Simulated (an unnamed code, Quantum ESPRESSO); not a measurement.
# Band edges of Nb2CS2 MXene, 1 layer under strain, part 2 of 2

Wanted: deformation of the bands of Nb2CS2 MXene, 1 layer, driven from Python.

Quantum ESPRESSO 7.5; plane-wave DFT, PBE, GBRV ultrasoft pseudopotentials; geometry by the unnamed code with PAW datasets.

So far: The structure; Geometry from the unnamed code.

## (3) The script

Under ESM bc1 levels count from the vacuum, or from the mean of the two vacuum levels where the sheet has a dipole, so band edges at unlike strains can be compared.

Level of this step: plane-wave DFT, PBE, GBRV ultrasoft pseudopotentials (Quantum ESPRESSO 7.5).

run.py reads:

```python
import json
import numpy as np
from ase import Atoms
from ase.calculators.espresso import Espresso, EspressoProfile

profile = EspressoProfile(command='mpirun -n 2 pw.x -nk 2', pseudo_dir='../pseudo')
pseudopotentials = {'C': 'c_pbe_v1.2.uspp.F.UPF', 'Nb': 'nb_pbe_v1.uspp.F.UPF', 'S': 's_pbe_v1.4.uspp.F.UPF'}
system = {'ecutwfc': 40, 'ecutrho': 200, 'occupations': 'smearing', 'smearing': 'fd', 'degauss': 0.002}


def calculator(name, kpts, **extra):
    data = dict(control=dict(tprnfor=True, verbosity='high', disk_io='none'),
                system=system | extra,
                electrons=dict(conv_thr=1e-09, mixing_beta=0.4, mixing_mode='plain',
                               electron_maxstep=100))
    return Espresso(profile=profile, directory=name, pseudopotentials=pseudopotentials, kpts=kpts, input_data=data)


def centre(atoms):
    z = atoms.positions[:, 2]
    atoms.positions[:, 2] -= (z.max() + z.min()) / 2  # ESM wants the slab about z = 0
    return atoms

sheet = Atoms(
    ['S', 'Nb', 'C', 'Nb', 'S'],
    scaled_positions=[
        [0.3333333333, 0.6666666667, 0.3652127756],
        [0.6666666667, 0.3333333333, 0.4431546154],
        [0.0000000000, 0.0000000000, 0.5000000018],
        [0.3333333333, 0.6666666667, 0.5568453862],
        [0.6666666667, 0.3333333333, 0.6347872209]],
    cell=[
        [3.282987050311, 0.000000000000, 0.000000000000],
        [-1.641493525156, 2.843150185865, 0.000000000000],
        [0.000000000000, 0.000000000000, 20.991671837400]],
    pbc=True)

rows = []
for strain in [-0.03, -0.015, 0.0, 0.015, 0.03]:
    atoms = sheet.copy()
    atoms.set_cell(sheet.cell.array * [[1 + strain], [1 + strain], [1]], scale_atoms=True)
    atoms = centre(atoms)
    atoms.calc = calculator(f's{strain:+.3f}', (12, 12, 1), assume_isolated='esm', esm_bc='bc1', nbnd=25)
    energy = atoms.get_potential_energy()
    levels = np.array([atoms.calc.get_eigenvalues(kpt=i) for i in range(len(atoms.calc.get_ibz_k_points()))])
    top, bottom = levels[:, 20].max(), levels[:, 21].min()
    direct = (levels[:, 21] - levels[:, 20]).min()
    rows.append([strain, energy, top, bottom, direct])
    print(f'strain {strain:+.3f}: E = {energy:.5f} eV, valence top {top:.3f}, conduction bottom {bottom:.3f}, '
          f'gap {bottom - top:.3f}, least direct gap {direct:.3f} eV')

x, energy, top, bottom, direct = np.array(rows).T
area = np.linalg.norm(np.cross(*sheet.cell[:2]))
stiffness = np.polyfit(x, energy, 2)[0] / area * 16.0218  # C11 + C12, heights clamped
print(f'valence and conduction edges move by {np.polyfit(x, top, 1)[0]:.2f} and {np.polyfit(x, bottom, 1)[0]:.2f} eV per unit biaxial strain')
print(f'C11 + C12 with clamped heights: {stiffness:.1f} N/m')
json.dump(dict(rows=rows, stiffness=stiffness), open('result.json', 'w'))
```

Launch:

```bash
OMP_NUM_THREADS=1 python run.py
```

The program printed:

```text
strain -0.030: E = -4025.54560 eV, valence top -4.728, conduction bottom -5.703, gap -0.975, least direct gap 0.130 eV
strain -0.015: E = -4025.68821 eV, valence top -4.775, conduction bottom -5.761, gap -0.986, least direct gap 0.134 eV
strain +0.000: E = -4025.73171 eV, valence top -4.830, conduction bottom -5.820, gap -0.990, least direct gap 0.092 eV
strain +0.015: E = -4025.68567 eV, valence top -4.896, conduction bottom -5.883, gap -0.987, least direct gap 0.000 eV
strain +0.030: E = -4025.55916 eV, valence top -5.016, conduction bottom -5.946, gap -0.930, least direct gap 0.000 eV
valence and conduction edges move by -4.65 and -4.06 eV per unit biaxial strain
C11 + C12 with clamped heights: 342.1 N/m
```

The input that ASE wrote for the first run, and its log:

```
&CONTROL
   verbosity        = 'high'
   tprnfor          = .true.
   disk_io          = 'none'
   pseudo_dir       = '../pseudo'
/
&SYSTEM
   nbnd             = 25
   ecutwfc          = 40
   ecutrho          = 200
   occupations      = 'smearing'
   degauss          = 0.002
   smearing         = 'fd'
   assume_isolated  = 'esm'
   esm_bc           = 'bc1'
   ntyp             = 3
   nat              = 5
   ibrav            = 0
/
&ELECTRONS
   electron_maxstep = 100
   conv_thr         = 1e-09
   mixing_mode      = 'plain'
   mixing_beta      = 0.4
/
&IONS
/
&CELL
/
&FCP
/
&RISM
/
ATOMIC_SPECIES
S 32.06 s_pbe_v1.4.uspp.F.UPF
Nb 92.90637 nb_pbe_v1.uspp.F.UPF
C 12.011 c_pbe_v1.2.uspp.F.UPF

K_POINTS automatic
12 12 1  0 0 0

CELL_PARAMETERS angstrom
3.18449743880167 0.00000000000000 0.00000000000000
-1.59224871940132 2.75785568028905 0.00000000000000
0.00000000000000 0.00000000000000 20.99167183740000

ATOMIC_POSITIONS angstrom
S -0.0000000002 1.8385704536 -2.8294091457  
Nb 1.5922487196 0.9192852267 -1.1932796223  
C 0.0000000000 0.0000000000 0.0000000745  
Nb -0.0000000002 1.8385704536 1.1932797293  
S 1.5922487196 0.9192852267 2.8294091457
```

```text
Program PWSCF v.7.5 starts
[citation notice left out]

     Parallel version (MPI & OpenMP), running on       2 processor cores
     Number of MPI processes:                 2
     Threads/MPI process:                     1

     MPI processes distributed on     1 nodes
[... 1 line left out ...]

Warning: card &CELL ignored
Warning: card &FCP ignored
Warning: card &RISM ignored

     Current dimensions of program PWSCF are:
     Max number of different atomic species (ntypx) = 10
     Max number of k-points (npk) =  40000
     Max angular momentum in pseudopotentials (lmaxx) =  4
     Message from routine setup:
     using ibrav=0 with symmetry is DISCOURAGED, use correct ibrav instead

     K-points division:     npool     =       2
     Subspace diagonalization in iterative solution of the eigenvalue problem:
     a serial algorithm will be used

     G-vector sticks info
     --------------------
     sticks:   dense  smooth     PW     G-vecs:    dense   smooth      PW
     Sum         499     397    121                59501    42387    7289

     Using Slab Decomposition

     bravais-lattice index     =            0
     lattice parameter (alat)  =       6.0178  a.u.
     unit-cell volume          =    1244.1022 (a.u.)^3
     number of atoms/cell      =            5
     number of atomic types    =            3
     number of electrons       =        42.00
     number of Kohn-Sham states=           25
     kinetic-energy cutoff     =      40.0000  Ry
     charge density cutoff     =     200.0000  Ry
     scf convergence threshold =      1.0E-09
     mixing beta               =       0.4000
     number of iterations used =            8  plain     mixing
     Exchange-correlation= SLA  PW   PBE  PBE
                           (   1   4   3   4   0   0   0)

     Effective Screening Medium Method
     =================================
     Boundary Conditions: Vacuum-Slab-Vacuum
     total charge in unit cell        =   0.0000
     grid points for fit at edges     =        4

[... 10 lines left out ...]
     PseudoPot. # 1 for S  read from file:
     ../pseudo/s_pbe_v1.4.uspp.F.UPF
     Pseudo is Ultrasoft + core correction, Zval =  6.0
     Generated by new atomic code, or converted to UPF format
     Using radial grid of  907 points,  6 beta functions with:
                l(1) =   0
                l(2) =   0
                l(3) =   1
                l(4) =   1
                l(5) =   2
                l(6) =   2
     Q(r) pseudized with  8 coefficients,  rinner =    1.300   1.300   1.300
                                                       1.300   1.300

     PseudoPot. # 2 for Nb read from file:
     ../pseudo/nb_pbe_v1.uspp.F.UPF
     Pseudo is Ultrasoft + core correction, Zval = 13.0
     Generated by new atomic code, or converted to UPF format
     Using radial grid of  887 points,  6 beta functions with:
                l(1) =   0
                l(2) =   0
[... 910 lines left out ...]

     negative rho (up, down):  2.741E-03 0.000E+00

     Forces acting on atoms (cartesian axes, Ry/au):

     atom    1 type  1   force =     0.00000000    0.00000000   -0.02639747
     atom    2 type  2   force =     0.00000000    0.00000000    0.00043613
     atom    3 type  3   force =     0.00000000   -0.00000000    0.00000000
     atom    4 type  2   force =     0.00000000    0.00000000   -0.00043613
     atom    5 type  1   force =     0.00000000    0.00000000    0.02639747
     The non-local contrib.  to forces
     atom    1 type  1   force =     0.00000000    0.00000000    0.19409354
     atom    2 type  2   force =     0.00000000   -0.00000000   -0.02017702
     atom    3 type  3   force =     0.00000000   -0.00000000    0.00000000
     atom    4 type  2   force =    -0.00000000   -0.00000000    0.02017702
     atom    5 type  1   force =     0.00000000    0.00000000   -0.19409354
     The ionic contribution  to forces
     atom    1 type  1   force =     0.00000000   -0.00000000  -84.50003235
     atom    2 type  2   force =    -0.00000000    0.00000000  -86.41290724
     atom    3 type  3   force =    -0.00000000    0.00000000    0.00000029
     atom    4 type  2   force =     0.00000000   -0.00000000   86.41290741
     atom    5 type  1   force =    -0.00000000    0.00000000   84.50003189
     The local contribution  to forces
     atom    1 type  1   force =     0.00000000   -0.00000000   84.28924462
     atom    2 type  2   force =    -0.00000002    0.00000001   86.43279406
     atom    3 type  3   force =     0.00000000    0.00000000    0.00000905
     atom    4 type  2   force =     0.00000002   -0.00000001  -86.43273854
     atom    5 type  1   force =    -0.00000000    0.00000000  -84.28921050
     The core correction contribution to forces
     atom    1 type  1   force =    -0.00000000    0.00000000   -0.00969212
     atom    2 type  2   force =     0.00000000   -0.00000000    0.00075580
     atom    3 type  3   force =    -0.00000000   -0.00000000    0.00000000
     atom    4 type  2   force =    -0.00000000    0.00000000   -0.00075562
     atom    5 type  1   force =     0.00000000   -0.00000000    0.00969212
     The Hubbard contrib.    to forces
     atom    1 type  1   force =     0.00000000    0.00000000    0.00000000
     atom    2 type  2   force =     0.00000000    0.00000000    0.00000000
     atom    3 type  3   force =     0.00000000    0.00000000    0.00000000
     atom    4 type  2   force =     0.00000000    0.00000000    0.00000000
     atom    5 type  1   force =     0.00000000    0.00000000    0.00000000
     The SCF correction term to forces
     atom    1 type  1   force =    -0.00000000   -0.00000000    0.00000567
     atom    2 type  2   force =     0.00000000    0.00000000   -0.00000154
     atom    3 type  3   force =     0.00000000    0.00000000    0.00000000
     atom    4 type  2   force =    -0.00000000   -0.00000000    0.00000154
     atom    5 type  1   force =     0.00000000    0.00000000   -0.00000567

     Total force =     0.037337     Total SCF correction =     0.000008
     Message from routine punch:
     Nothing written, as per user request (disk_io='none')

[... 1 line left out ...]

[... 1 line left out ...]

[... 1 line left out ...]

[... 3 lines left out ...]

[... 1 line left out ...]

[... 2 lines left out ...]

[... 1 line left out ...]

[... 1 line left out ...]

=------------------------------------------------------------------------------=
   JOB DONE.
=------------------------------------------------------------------------------=
```

Numbers from this step:

```
biaxial stiffness : 342.1 N/m
```

Table of band edge from the vacuum level by biaxial strain:

```csv
biaxial strain (%),valence top (eV),conduction bottom (eV)
-3.00,-4.73,-5.70
-1.50,-4.77,-5.76
0.00,-4.83,-5.82
1.50,-4.90,-5.88
3.00,-5.02,-5.95
```

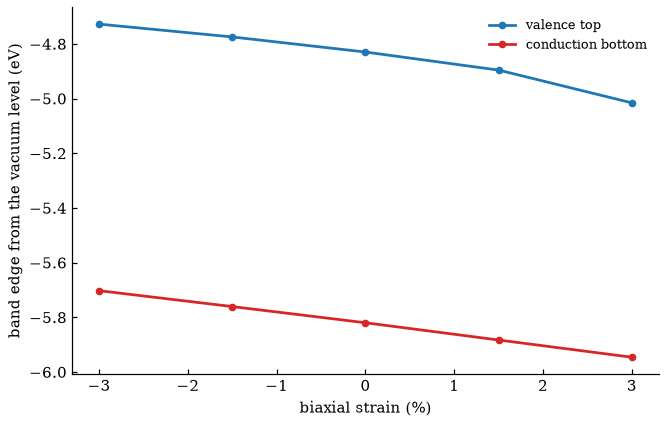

Band edge from the vacuum level against biaxial strain.

Table of gap by biaxial strain:

```csv
biaxial strain (%),on the mesh (eV),least direct (eV)
-3.00,-0.975,0.130
-1.50,-0.986,0.134
0.00,-0.990,0.0922
1.50,-0.987,0
3.00,-0.930,0
```

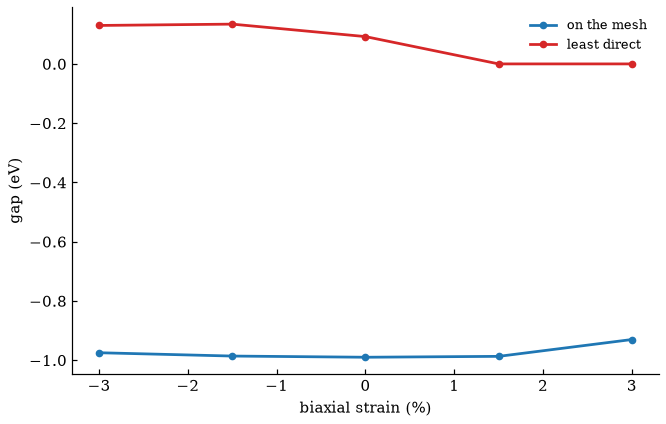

Gap against biaxial strain.

The energy over the lowest by biaxial strain:

```csv
biaxial strain (%),energy over the lowest (meV)
-3.00,186
-1.50,43.5
0.00,0
1.50,46.0
3.00,173
```

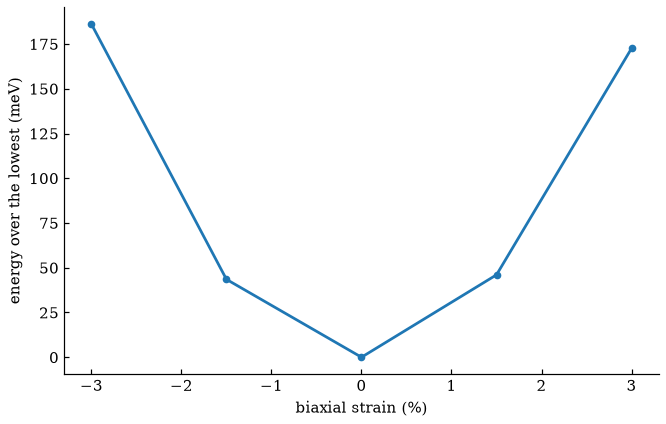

Energy over the lowest against biaxial strain.

## (4) Running the series: PBEsol, GBRV ultrasoft

Level of this step: plane-wave DFT, PBEsol, GBRV ultrasoft pseudopotentials (Quantum ESPRESSO 7.5).

run.py is the input of step 3 with these lines changed:

```diff
@@ -6,3 +6,3 @@
 profile = EspressoProfile(command='mpirun -n 2 pw.x -nk 2', pseudo_dir='../pseudo')
-pseudopotentials = {'C': 'c_pbe_v1.2.uspp.F.UPF', 'Nb': 'nb_pbe_v1.uspp.F.UPF', 'S': 's_pbe_v1.4.uspp.F.UPF'}
+pseudopotentials = {'C': 'c_pbesol_v1.2.uspp.F.UPF', 'Nb': 'nb_pbesol_v1.uspp.F.UPF', 'S': 's_pbesol_v1.4.uspp.F.UPF'}
 system = {'ecutwfc': 40, 'ecutrho': 200, 'occupations': 'smearing', 'smearing': 'fd', 'degauss': 0.002}
```

Launch:

```bash
OMP_NUM_THREADS=1 python run.py
```

The program printed:

```text
strain -0.030: E = -4023.22845 eV, valence top -4.780, conduction bottom -5.747, gap -0.967, least direct gap 0.117 eV
strain -0.015: E = -4023.28860 eV, valence top -4.822, conduction bottom -5.802, gap -0.981, least direct gap 0.123 eV
strain +0.000: E = -4023.25260 eV, valence top -4.873, conduction bottom -5.861, gap -0.987, least direct gap 0.099 eV
strain +0.015: E = -4023.13014 eV, valence top -4.936, conduction bottom -5.922, gap -0.987, least direct gap 0.000 eV
strain +0.030: E = -4022.92948 eV, valence top -5.050, conduction bottom -5.983, gap -0.934, least direct gap 0.000 eV
valence and conduction edges move by -4.36 and -3.95 eV per unit biaxial strain
C11 + C12 with clamped heights: 331.4 N/m
```

Numbers from this step:

* biaxial stiffness: 331.4 N/m

Table of band edge from the vacuum level by biaxial strain:

```csv
biaxial strain (%),valence top (eV),conduction bottom (eV)
-3.00,-4.78,-5.75
-1.50,-4.82,-5.80
0.00,-4.87,-5.86
1.50,-4.94,-5.92
3.00,-5.05,-5.98
```

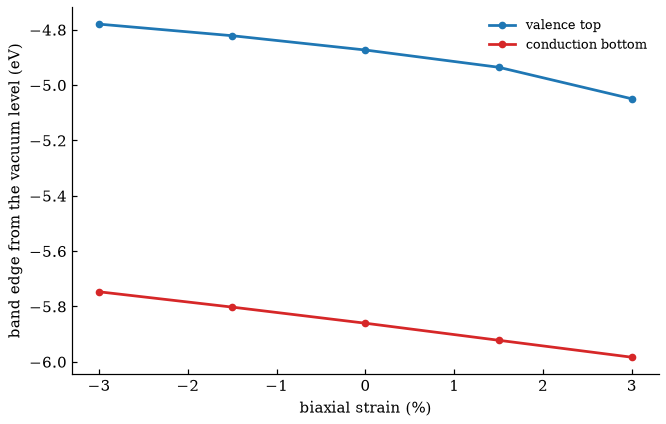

Band edge from the vacuum level, plotted against biaxial strain.

Gap against biaxial strain:

```csv
biaxial strain (%),on the mesh (eV),least direct (eV)
-3.00,-0.967,0.117
-1.50,-0.981,0.123
0.00,-0.987,0.0993
1.50,-0.987,0
3.00,-0.934,0
```

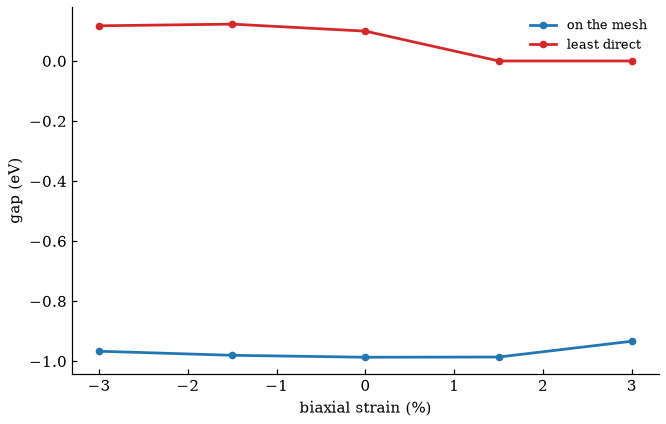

Gap, plotted against biaxial strain.

The energy over the lowest by biaxial strain:

```csv
biaxial strain (%),energy over the lowest (meV)
-3.00,60.1
-1.50,0
0.00,36.0
1.50,158
3.00,359
```

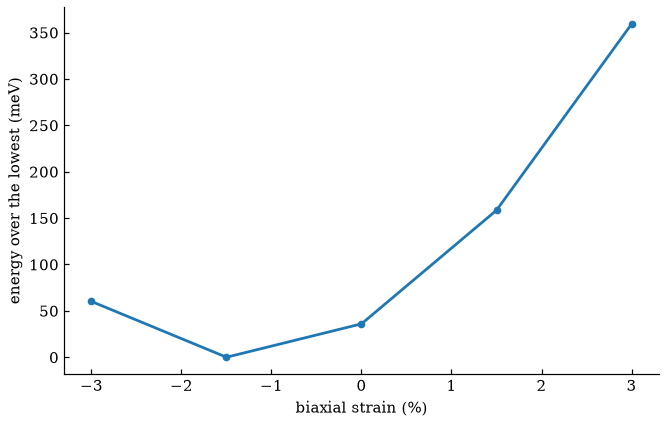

Energy over the lowest, plotted against biaxial strain.

## (5) The arithmetic

Under equal strain ε in the plane, E = A (C11 + C12) ε². From the points at ±1.5 %: d²E/dε² = (43.50 + 46.04 − 2 × 0.00) meV / 0.015² = 398 eV, and 398/(2 × 9.334 Å²) × 16.02 = 342 N/m.

## (6) Outcome

```yaml
c11_c12_heights_clamped_pbe_gbrv_ultrasoft: 342 N/m
c11_c12_heights_clamped_pbesol_gbrv_ultrasoft: 331 N/m
```

The sheet's biaxial stiffness comes to 342 N/m (PBE, GBRV ultrasoft). The bands overlap at every strain: the sheet is a metal, and edges by band count are no gaps. Heights are clamped under strain, which makes a sheet with several atomic planes too stiff. Zero strain is the PBE cell; under PBEsol the energy is lowest near -1.3 %, so its stiffness is taken away from its own minimum. Semilocal gaps are too small. Spin-orbit coupling is left out; depending on the atoms that carry the levels of interest, it can split and shift them by tens to hundreds of meV.

[Logs are printed without paths, hosts, clocks, repeated set-up lines and the standing remarks that a program may print on its own settings, such as how far it seeks lower states.]

[Hosts, paths, dates, database ids (printed as entryN), source tags and the programs' standing remarks are cut or masked in the printed files.]

[Maps of the electrostatic potential energy from the unnamed code leave out the sawtooth potential of an applied field or a dipole correction, so their vacuum need not be flat; planar profiles and work functions include it.]
